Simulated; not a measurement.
**Molecular dynamics of BNH5OF (part 1 of 3)**

- system: BNH5OF
- method: RKS PBE0/def2-SVP

It belongs to a series of runs on one base structure; here: dynamics from the highest image of the converged band. Figures and captions count atoms from 1; the log counts them from 0 in places.

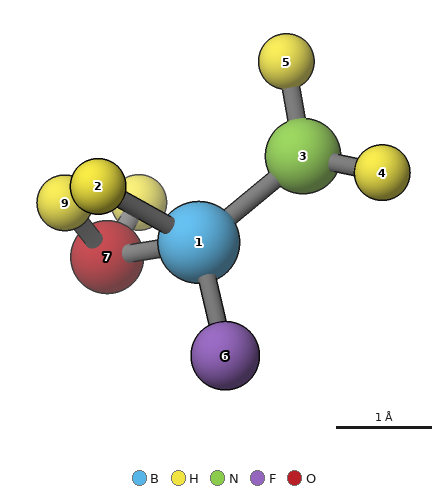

**Figure 1.** The structure as given in the input (ball-and-stick view, seen at a tilt; atoms are numbered from 1 in the order of the input). Bond lengths as drawn: B–F 1.35 Å, B–H 1.42 Å, B–N 1.45 Å, B–O 1.57 Å, H–N 1.01 Å and H–O 0.97 to 1.21 Å.

## Input
```yaml
crystal:
  periodic: [false, false, false]
  atoms:
    - { symbol: B, position_ang: [0.074623, 0.238379, 0.068127] }
    - { symbol: H, position_ang: [0.119051, -0.352056, 1.356452] }
    - { symbol: "N", position_ang: [1.349611, 0.217397, -0.613653] }
    - { symbol: H, position_ang: [1.42002, -0.451577, -1.372185] }
    - { symbol: H, position_ang: [2.207137, 0.225651, -0.075501] }
    - { symbol: F, position_ang: [-0.997153, -0.262252, -0.577437] }
    - { symbol: O, position_ang: [-0.250208, 1.618264, 0.733373] }
    - { symbol: H, position_ang: [0.500753, 2.205178, 0.563525] }
    - { symbol: H, position_ang: [-0.029436, 0.691621, 1.4853] }
basis:
  gaussian: { orbitals: def2-SVP }
hamiltonian:
  xc: pbe0
md:
  timestep: 0.5
  n_steps: 200
  ensemble: nve
  temperature: 300.0
  initial_velocities: maxwell_boltzmann
  seed: 5397
```

Machine: 2 threads of Arm Neoverse V2, 24 GiB of memory available, shared host.

Launch command:
```bash
dft run input.yaml --threads 2 --pin off --max-ram 3072MiB --backend cpu --events-out ev --progress --plain --runs-dir out
```

## Log
```
Engine: dft, aarch64-unknown-linux-gnu
Functional definition: PBE0
  parameter a = 0.25
  parameter kappa = 0.804
  parameter beta = 0.06672455060314922
  exchange = (1 - a)*pbe_x(kappa = kappa, mu = beta*pi^2/3) + a*exact_x
  correlation = pbe_c(beta = beta)
881 factors; integrals over basis functions are off by at most 4.8e-4 eV
mean field evaluation 1: about -6993.4636 eV, gradient 6.1e1 eV
mean field evaluation 2: about -6987.9064 eV, gradient 8.0e1 eV
mean field evaluation 4: about -7000.2360 eV, gradient 3.2e0 eV
mean field evaluation 8: about -7000.2988 eV, gradient 1.3e-1 eV
mean field -7000.29886552 eV, -257.2562383350 hartree, gradient 2.0e-5 eV, S^2 0.000000; 0 other end points of the search recorded, 0 dependent functions left out
the calculation of the forces begins
reference -7000.29888766 eV, -257.2562391487 hartree; 17, 17 occupied and 64, 64 virtual orbitals, 881 factors
md step     0: t =     0.00 fs  T =   300.0 K  F+E_penalty+E_count = -7000.29886552 eV  E_kin = 0.271446 eV  conserved = -7000.02741953 eV  (25 SCF iters)
these checks for a lower state are left out or cut short: starts, cluster_reference, orbital_swaps, neighbouring_geometries, increment
881 factors; integrals over basis functions are off by at most 4.6e-4 eV
mean field evaluation 16: about -7000.2451 eV, gradient 1.1e0 eV
mean field -7000.29370146 eV, -257.2560485592 hartree, gradient 9.9e-6 eV, S^2 0.000000; 0 other end points of the search recorded, 0 dependent functions left out
the calculation of the forces begins
reference -7000.29372358 eV, -257.2560493720 hartree; 17, 17 occupied and 64, 64 virtual orbitals, 881 factors
md step     1: t =     0.50 fs  T =   294.4 K  F+E_penalty+E_count = -7000.29370146 eV  E_kin = 0.266368 eV  conserved = -7000.02733379 eV  (31 SCF iters)
[... from here on the SCF iterations and repeated set-up lines of each step are left out, up to the last step ...]
md step     2: t =     1.00 fs  T =   278.9 K  F+E_penalty+E_count = -7000.27950249 eV  E_kin = 0.252386 eV  conserved = -7000.02711680 eV  (31 SCF iters)
md step     3: t =     1.50 fs  T =   257.2 K  F+E_penalty+E_count = -7000.25960511 eV  E_kin = 0.232748 eV  conserved = -7000.02685727 eV  (31 SCF iters)
md step     4: t =     2.00 fs  T =   233.6 K  F+E_penalty+E_count = -7000.23800423 eV  E_kin = 0.211340 eV  conserved = -7000.02666391 eV  (31 SCF iters)
md step     5: t =     2.50 fs  T =   211.2 K  F+E_penalty+E_count = -7000.21770818 eV  E_kin = 0.191107 eV  conserved = -7000.02660071 eV  (31 SCF iters)
md step     6: t =     3.00 fs  T =   191.3 K  F+E_penalty+E_count = -7000.19976667 eV  E_kin = 0.173117 eV  conserved = -7000.02664930 eV  (31 SCF iters)
md step     7: t =     3.50 fs  T =   173.3 K  F+E_penalty+E_count = -7000.18352164 eV  E_kin = 0.156790 eV  conserved = -7000.02673201 eV  (31 SCF iters)
md step     8: t =     4.00 fs  T =   155.8 K  F+E_penalty+E_count = -7000.16776713 eV  E_kin = 0.140998 eV  conserved = -7000.02676874 eV  (31 SCF iters)
md step     9: t =     4.50 fs  T =   138.4 K  F+E_penalty+E_count = -7000.15196402 eV  E_kin = 0.125240 eV  conserved = -7000.02672450 eV  (31 SCF iters)
md step    10: t =     5.00 fs  T =   121.8 K  F+E_penalty+E_count = -7000.13679912 eV  E_kin = 0.110182 eV  conserved = -7000.02661723 eV  (31 SCF iters)
md step    11: t =     5.50 fs  T =   107.7 K  F+E_penalty+E_count = -7000.12393937 eV  E_kin = 0.097443 eV  conserved = -7000.02649635 eV  (31 SCF iters)
md step    12: t =     6.00 fs  T =    98.2 K  F+E_penalty+E_count = -7000.11527653 eV  E_kin = 0.088860 eV  conserved = -7000.02641614 eV  (31 SCF iters)
md step    13: t =     6.50 fs  T =    94.7 K  F+E_penalty+E_count = -7000.11207901 eV  E_kin = 0.085664 eV  conserved = -7000.02641468 eV  (31 SCF iters)
md step    14: t =     7.00 fs  T =    97.1 K  F+E_penalty+E_count = -7000.11438226 eV  E_kin = 0.087879 eV  conserved = -7000.02650357 eV  (31 SCF iters)
md step    15: t =     7.50 fs  T =   104.0 K  F+E_penalty+E_count = -7000.12080104 eV  E_kin = 0.094137 eV  conserved = -7000.02666426 eV  (30 SCF iters)
md step    16: t =     8.00 fs  T =   112.7 K  F+E_penalty+E_count = -7000.12882539 eV  E_kin = 0.101974 eV  conserved = -7000.02685093 eV  (26 SCF iters)
md step    17: t =     8.50 fs  T =   120.0 K  F+E_penalty+E_count = -7000.13555244 eV  E_kin = 0.108552 eV  conserved = -7000.02700034 eV  (31 SCF iters)
md step    18: t =     9.00 fs  T =   123.4 K  F+E_penalty+E_count = -7000.13868516 eV  E_kin = 0.111634 eV  conserved = -7000.02705075 eV  (31 SCF iters)
md step    19: t =     9.50 fs  T =   122.1 K  F+E_penalty+E_count = -7000.13748675 eV  E_kin = 0.110517 eV  conserved = -7000.02696946 eV  (31 SCF iters)
md step    20: t =    10.00 fs  T =   117.7 K  F+E_penalty+E_count = -7000.13326372 eV  E_kin = 0.106486 eV  conserved = -7000.02677820 eV  (31 SCF iters)
md step    21: t =    10.50 fs  T =   113.2 K  F+E_penalty+E_count = -7000.12899690 eV  E_kin = 0.102438 eV  conserved = -7000.02655860 eV  (31 SCF iters)
md step    22: t =    11.00 fs  T =   112.3 K  F+E_penalty+E_count = -7000.12807320 eV  E_kin = 0.101654 eV  conserved = -7000.02641878 eV  (31 SCF iters)
md step    23: t =    11.50 fs  T =   117.4 K  F+E_penalty+E_count = -7000.13264147 eV  E_kin = 0.106210 eV  conserved = -7000.02643146 eV  (31 SCF iters)
md step    24: t =    12.00 fs  T =   128.1 K  F+E_penalty+E_count = -7000.14251242 eV  E_kin = 0.115924 eV  conserved = -7000.02658858 eV  (31 SCF iters)
md step    25: t =    12.50 fs  T =   142.0 K  F+E_penalty+E_count = -7000.15528139 eV  E_kin = 0.128474 eV  conserved = -7000.02680700 eV  (31 SCF iters)
md step    26: t =    13.00 fs  T =   155.4 K  F+E_penalty+E_count = -7000.16756946 eV  E_kin = 0.140585 eV  conserved = -7000.02698479 eV  (31 SCF iters)
md step    27: t =    13.50 fs  T =   165.2 K  F+E_penalty+E_count = -7000.17657563 eV  E_kin = 0.149519 eV  conserved = -7000.02705660 eV  (31 SCF iters)
md step    28: t =    14.00 fs  T =   170.3 K  F+E_penalty+E_count = -7000.18110142 eV  E_kin = 0.154086 eV  conserved = -7000.02701499 eV  (31 SCF iters)
md step    29: t =    14.50 fs  T =   171.1 K  F+E_penalty+E_count = -7000.18169734 eV  E_kin = 0.154799 eV  conserved = -7000.02689804 eV  (31 SCF iters)
md step    30: t =    15.00 fs  T =   169.5 K  F+E_penalty+E_count = -7000.18009790 eV  E_kin = 0.153336 eV  conserved = -7000.02676203 eV  (31 SCF iters)
md step    31: t =    15.50 fs  T =   167.6 K  F+E_penalty+E_count = -7000.17835022 eV  E_kin = 0.151692 eV  conserved = -7000.02665816 eV  (31 SCF iters)
md step    32: t =    16.00 fs  T =   167.3 K  F+E_penalty+E_count = -7000.17801316 eV  E_kin = 0.151397 eV  conserved = -7000.02661602 eV  (32 SCF iters)
md step    33: t =    16.50 fs  T =   169.1 K  F+E_penalty+E_count = -7000.17968320 eV  E_kin = 0.153044 eV  conserved = -7000.02663912 eV  (26 SCF iters)
md step    34: t =    17.00 fs  T =   172.7 K  F+E_penalty+E_count = -7000.18295561 eV  E_kin = 0.156253 eV  conserved = -7000.02670253 eV  (31 SCF iters)
md step    35: t =    17.50 fs  T =   176.9 K  F+E_penalty+E_count = -7000.18682957 eV  E_kin = 0.160069 eV  conserved = -7000.02676100 eV  (31 SCF iters)
md step    36: t =    18.00 fs  T =   180.9 K  F+E_penalty+E_count = -7000.19043629 eV  E_kin = 0.163674 eV  conserved = -7000.02676275 eV  (31 SCF iters)
md step    37: t =    18.50 fs  T =   184.8 K  F+E_penalty+E_count = -7000.19384929 eV  E_kin = 0.167177 eV  conserved = -7000.02667251 eV  (31 SCF iters)
md step    38: t =    19.00 fs  T =   190.2 K  F+E_penalty+E_count = -7000.19860933 eV  E_kin = 0.172112 eV  conserved = -7000.02649752 eV  (31 SCF iters)
md step    39: t =    19.50 fs  T =   200.3 K  F+E_penalty+E_count = -7000.20757717 eV  E_kin = 0.181278 eV  conserved = -7000.02629954 eV  (31 SCF iters)
md step    40: t =    20.00 fs  T =   218.6 K  F+E_penalty+E_count = -7000.22395847 eV  E_kin = 0.197785 eV  conserved = -7000.02617383 eV  (31 SCF iters)
md step    41: t =    20.50 fs  T =   247.2 K  F+E_penalty+E_count = -7000.24984889 eV  E_kin = 0.223654 eV  conserved = -7000.02619458 eV  (31 SCF iters)
md step    42: t =    21.00 fs  T =   286.0 K  F+E_penalty+E_count = -7000.28512507 eV  E_kin = 0.258764 eV  conserved = -7000.02636143 eV  (31 SCF iters)
md step    43: t =    21.50 fs  T =   332.5 K  F+E_penalty+E_count = -7000.32746239 eV  E_kin = 0.300869 eV  conserved = -7000.02659305 eV  (31 SCF iters)
md step    44: t =    22.00 fs  T =   383.3 K  F+E_penalty+E_count = -7000.37356310 eV  E_kin = 0.346787 eV  conserved = -7000.02677611 eV  (32 SCF iters)
md step    45: t =    22.50 fs  T =   435.5 K  F+E_penalty+E_count = -7000.42086655 eV  E_kin = 0.394035 eV  conserved = -7000.02683134 eV  (30 SCF iters)
md step    46: t =    23.00 fs  T =   488.5 K  F+E_penalty+E_count = -7000.46875472 eV  E_kin = 0.442004 eV  conserved = -7000.02675042 eV  (30 SCF iters)
md step    47: t =    23.50 fs  T =   543.8 K  F+E_penalty+E_count = -7000.51867084 eV  E_kin = 0.492078 eV  conserved = -7000.02659283 eV  (30 SCF iters)
md step    48: t =    24.00 fs  T =   604.3 K  F+E_penalty+E_count = -7000.57320235 eV  E_kin = 0.546752 eV  conserved = -7000.02644994 eV  (30 SCF iters)
md step    49: t =    24.50 fs  T =   672.3 K  F+E_penalty+E_count = -7000.63467650 eV  E_kin = 0.608279 eV  conserved = -7000.02639719 eV  (30 SCF iters)
md step    50: t =    25.00 fs  T =   748.8 K  F+E_penalty+E_count = -7000.70399449 eV  E_kin = 0.677535 eV  conserved = -7000.02645960 eV  (26 SCF iters)
md step    51: t =    25.50 fs  T =   832.9 K  F+E_penalty+E_count = -7000.78024033 eV  E_kin = 0.753634 eV  conserved = -7000.02660656 eV  (30 SCF iters)
md step    52: t =    26.00 fs  T =   922.1 K  F+E_penalty+E_count = -7000.86114737 eV  E_kin = 0.834371 eV  conserved = -7000.02677653 eV  (30 SCF iters)
md step    53: t =    26.50 fs  T =  1013.6 K  F+E_penalty+E_count = -7000.94405983 eV  E_kin = 0.917151 eV  conserved = -7000.02690926 eV  (30 SCF iters)
md step    54: t =    27.00 fs  T =  1105.1 K  F+E_penalty+E_count = -7001.02688977 eV  E_kin = 0.999920 eV  conserved = -7000.02696966 eV  (30 SCF iters)
md step    55: t =    27.50 fs  T =  1195.5 K  F+E_penalty+E_count = -7001.10870594 eV  E_kin = 1.081754 eV  conserved = -7000.02695231 eV  (30 SCF iters)
md step    56: t =    28.00 fs  T =  1285.3 K  F+E_penalty+E_count = -7001.18981313 eV  E_kin = 1.162925 eV  conserved = -7000.02688819 eV  (30 SCF iters)
md step    57: t =    28.50 fs  T =  1375.3 K  F+E_penalty+E_count = -7001.27125938 eV  E_kin = 1.244418 eV  conserved = -7000.02684160 eV  (30 SCF iters)
md step    58: t =    29.00 fs  T =  1466.5 K  F+E_penalty+E_count = -7001.35383975 eV  E_kin = 1.326950 eV  conserved = -7000.02688945 eV  (30 SCF iters)
md step    59: t =    29.50 fs  T =  1558.2 K  F+E_penalty+E_count = -7001.43695254 eV  E_kin = 1.409879 eV  conserved = -7000.02707385 eV  (30 SCF iters)
md step    60: t =    30.00 fs  T =  1647.5 K  F+E_penalty+E_count = -7001.51801400 eV  E_kin = 1.490656 eV  conserved = -7000.02735849 eV  (30 SCF iters)
md step    61: t =    30.50 fs  T =  1730.1 K  F+E_penalty+E_count = -7001.59303366 eV  E_kin = 1.565394 eV  conserved = -7000.02764009 eV  (30 SCF iters)
md step    62: t =    31.00 fs  T =  1801.8 K  F+E_penalty+E_count = -7001.65814337 eV  E_kin = 1.630321 eV  conserved = -7000.02782228 eV  (30 SCF iters)
md step    63: t =    31.50 fs  T =  1860.2 K  F+E_penalty+E_count = -7001.71099201 eV  E_kin = 1.683103 eV  conserved = -7000.02788887 eV  (30 SCF iters)
md step    64: t =    32.00 fs  T =  1904.4 K  F+E_penalty+E_count = -7001.75099347 eV  E_kin = 1.723103 eV  conserved = -7000.02789068 eV  (30 SCF iters)
md step    65: t =    32.50 fs  T =  1934.9 K  F+E_penalty+E_count = -7001.77859835 eV  E_kin = 1.750729 eV  conserved = -7000.02786901 eV  (30 SCF iters)
md step    66: t =    33.00 fs  T =  1952.7 K  F+E_penalty+E_count = -7001.79468138 eV  E_kin = 1.766874 eV  conserved = -7000.02780753 eV  (30 SCF iters)
md step    67: t =    33.50 fs  T =  1959.6 K  F+E_penalty+E_count = -7001.80073028 eV  E_kin = 1.773065 eV  conserved = -7000.02766528 eV  (30 SCF iters)
md step    68: t =    34.00 fs  T =  1958.4 K  F+E_penalty+E_count = -7001.79939274 eV  E_kin = 1.771958 eV  conserved = -7000.02743426 eV  (26 SCF iters)
md step    69: t =    34.50 fs  T =  1953.3 K  F+E_penalty+E_count = -7001.79454384 eV  E_kin = 1.767383 eV  conserved = -7000.02716065 eV  (29 SCF iters)
md step    70: t =    35.00 fs  T =  1949.2 K  F+E_penalty+E_count = -7001.79057893 eV  E_kin = 1.763664 eV  conserved = -7000.02691504 eV  (29 SCF iters)
md step    71: t =    35.50 fs  T =  1950.2 K  F+E_penalty+E_count = -7001.79132223 eV  E_kin = 1.764565 eV  conserved = -7000.02675677 eV  (29 SCF iters)
md step    72: t =    36.00 fs  T =  1958.9 K  F+E_penalty+E_count = -7001.79911801 eV  E_kin = 1.772410 eV  conserved = -7000.02670832 eV  (29 SCF iters)
md step    73: t =    36.50 fs  T =  1975.8 K  F+E_penalty+E_count = -7001.81450850 eV  E_kin = 1.787760 eV  conserved = -7000.02674806 eV  (29 SCF iters)
md step    74: t =    37.00 fs  T =  2000.1 K  F+E_penalty+E_count = -7001.83659166 eV  E_kin = 1.809764 eV  conserved = -7000.02682803 eV  (29 SCF iters)
md step    75: t =    37.50 fs  T =  2030.1 K  F+E_penalty+E_count = -7001.86378500 eV  E_kin = 1.836875 eV  conserved = -7000.02690977 eV  (28 SCF iters)
md step    76: t =    38.00 fs  T =  2063.9 K  F+E_penalty+E_count = -7001.89446902 eV  E_kin = 1.867478 eV  conserved = -7000.02699148 eV  (29 SCF iters)
md step    77: t =    38.50 fs  T =  2099.8 K  F+E_penalty+E_count = -7001.92706435 eV  E_kin = 1.899952 eV  conserved = -7000.02711284 eV  (29 SCF iters)
md step    78: t =    39.00 fs  T =  2135.4 K  F+E_penalty+E_count = -7001.95945444 eV  E_kin = 1.932124 eV  conserved = -7000.02732998 eV  (29 SCF iters)
md step    79: t =    39.50 fs  T =  2166.8 K  F+E_penalty+E_count = -7001.98818722 eV  E_kin = 1.960533 eV  conserved = -7000.02765391 eV  (29 SCF iters)
md step    80: t =    40.00 fs  T =  2188.7 K  F+E_penalty+E_count = -7002.00835655 eV  E_kin = 1.980353 eV  conserved = -7000.02800358 eV  (30 SCF iters)
md step    81: t =    40.50 fs  T =  2195.5 K  F+E_penalty+E_count = -7002.01480720 eV  E_kin = 1.986570 eV  conserved = -7000.02823681 eV  (30 SCF iters)
md step    82: t =    41.00 fs  T =  2183.8 K  F+E_penalty+E_count = -7002.00420435 eV  E_kin = 1.975957 eV  conserved = -7000.02824725 eV  (30 SCF iters)
md step    83: t =    41.50 fs  T =  2153.6 K  F+E_penalty+E_count = -7001.97661588 eV  E_kin = 1.948588 eV  conserved = -7000.02802752 eV  (30 SCF iters)
md step    84: t =    42.00 fs  T =  2108.6 K  F+E_penalty+E_count = -7001.93561330 eV  E_kin = 1.907948 eV  conserved = -7000.02766494 eV  (30 SCF iters)
md step    85: t =    42.50 fs  T =  2055.3 K  F+E_penalty+E_count = -7001.88692547 eV  E_kin = 1.859639 eV  conserved = -7000.02728694 eV  (30 SCF iters)
md step    86: t =    43.00 fs  T =  1999.8 K  F+E_penalty+E_count = -7001.83644767 eV  E_kin = 1.809443 eV  conserved = -7000.02700474 eV  (26 SCF iters)
md step    87: t =    43.50 fs  T =  1946.9 K  F+E_penalty+E_count = -7001.78849547 eV  E_kin = 1.761618 eV  conserved = -7000.02687725 eV  (30 SCF iters)
md step    88: t =    44.00 fs  T =  1898.7 K  F+E_penalty+E_count = -7001.74488597 eV  E_kin = 1.717988 eV  conserved = -7000.02689796 eV  (30 SCF iters)
md step    89: t =    44.50 fs  T =  1854.6 K  F+E_penalty+E_count = -7001.70505776 eV  E_kin = 1.678056 eV  conserved = -7000.02700132 eV  (30 SCF iters)
md step    90: t =    45.00 fs  T =  1812.6 K  F+E_penalty+E_count = -7001.66712884 eV  E_kin = 1.640044 eV  conserved = -7000.02708494 eV  (30 SCF iters)
md step    91: t =    45.50 fs  T =  1771.0 K  F+E_penalty+E_count = -7001.62951857 eV  E_kin = 1.602465 eV  conserved = -7000.02705326 eV  (30 SCF iters)
md step    92: t =    46.00 fs  T =  1730.2 K  F+E_penalty+E_count = -7001.59243110 eV  E_kin = 1.565555 eV  conserved = -7000.02687597 eV  (30 SCF iters)
md step    93: t =    46.50 fs  T =  1692.8 K  F+E_penalty+E_count = -7001.55829931 eV  E_kin = 1.531671 eV  conserved = -7000.02662863 eV  (30 SCF iters)
md step    94: t =    47.00 fs  T =  1662.4 K  F+E_penalty+E_count = -7001.53064284 eV  E_kin = 1.504185 eV  conserved = -7000.02645792 eV  (30 SCF iters)
md step    95: t =    47.50 fs  T =  1641.7 K  F+E_penalty+E_count = -7001.51189748 eV  E_kin = 1.485424 eV  conserved = -7000.02647322 eV  (30 SCF iters)
md step    96: t =    48.00 fs  T =  1630.3 K  F+E_penalty+E_count = -7001.50179203 eV  E_kin = 1.475133 eV  conserved = -7000.02665926 eV  (30 SCF iters)
md step    97: t =    48.50 fs  T =  1625.4 K  F+E_penalty+E_count = -7001.49755485 eV  E_kin = 1.470665 eV  conserved = -7000.02689032 eV  (30 SCF iters)
md step    98: t =    49.00 fs  T =  1623.2 K  F+E_penalty+E_count = -7001.49575205 eV  E_kin = 1.468724 eV  conserved = -7000.02702774 eV  (30 SCF iters)
md step    99: t =    49.50 fs  T =  1621.7 K  F+E_penalty+E_count = -7001.49433814 eV  E_kin = 1.467328 eV  conserved = -7000.02700983 eV  (30 SCF iters)
md step   100: t =    50.00 fs  T =  1621.0 K  F+E_penalty+E_count = -7001.49359144 eV  E_kin = 1.466720 eV  conserved = -7000.02687116 eV  (30 SCF iters)
md step   101: t =    50.50 fs  T =  1623.4 K  F+E_penalty+E_count = -7001.49561280 eV  E_kin = 1.468911 eV  conserved = -7000.02670168 eV  (30 SCF iters)
md step   102: t =    51.00 fs  T =  1631.7 K  F+E_penalty+E_count = -7001.50295485 eV  E_kin = 1.476362 eV  conserved = -7000.02659240 eV  (30 SCF iters)
md step   103: t =    51.50 fs  T =  1647.4 K  F+E_penalty+E_count = -7001.51722208 eV  E_kin = 1.490628 eV  conserved = -7000.02659376 eV  (30 SCF iters)
md step   104: t =    52.00 fs  T =  1670.6 K  F+E_penalty+E_count = -7001.53829316 eV  E_kin = 1.511594 eV  conserved = -7000.02669931 eV  (26 SCF iters)
md step   105: t =    52.50 fs  T =  1699.3 K  F+E_penalty+E_count = -7001.56442525 eV  E_kin = 1.537570 eV  conserved = -7000.02685563 eV  (29 SCF iters)
md step   106: t =    53.00 fs  T =  1730.8 K  F+E_penalty+E_count = -7001.59308911 eV  E_kin = 1.566096 eV  conserved = -7000.02699355 eV  (30 SCF iters)
```

Run time: the PBE0/def2-SVP dynamics run behind this (9 atoms in its input) needed 3.7 min of wall time on 2 threads of Arm Neoverse V2. The machine was shared, and the program was a development build.
